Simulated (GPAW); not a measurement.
# Eigenchannels: Zn chain with a Sn atom on top of one atom

The transmission of a Zn chain with a Sn atom on top of one atom is taken apart here into eigenchannels, independent ways through the junction (PBE in GPAW, DZP basis). They are numbered by size at each energy, so that one number can stand for different waves at different energies. The atoms stand where they were built, without relaxation. Spin–orbit coupling is left out. Both spins are treated alike.

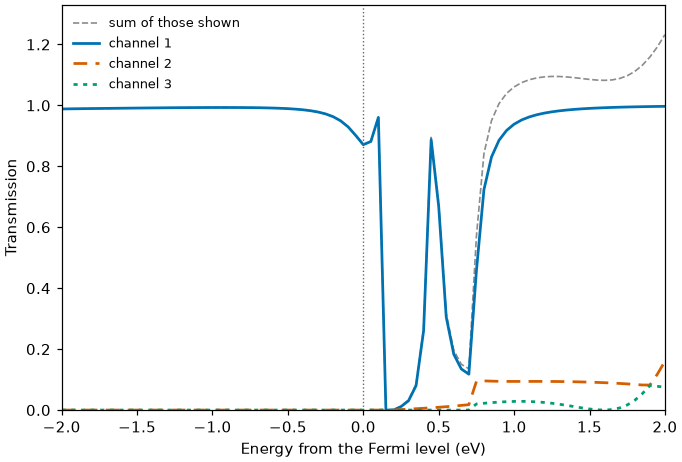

At the Fermi level channel 1, channel 2 and channel 3 pass 0.87, 0.00 and 0.00 of an electron wave for each spin; at low temperature practically all the current takes one of them. The leads are straight, evenly spaced chains, which a free chain of such atoms needn't be.

Unless a measurement is named, the values are calculated.

Cost of the run (GPAW, transmission, PBE, LCAO, Zn13Sn, 14 atoms, k-mesh 1×1×3, basis dzp, transverse mesh 1×1): 2.1 min of wall time on 1 thread of AMD EPYC 7R43 (Zen 3), shared host.
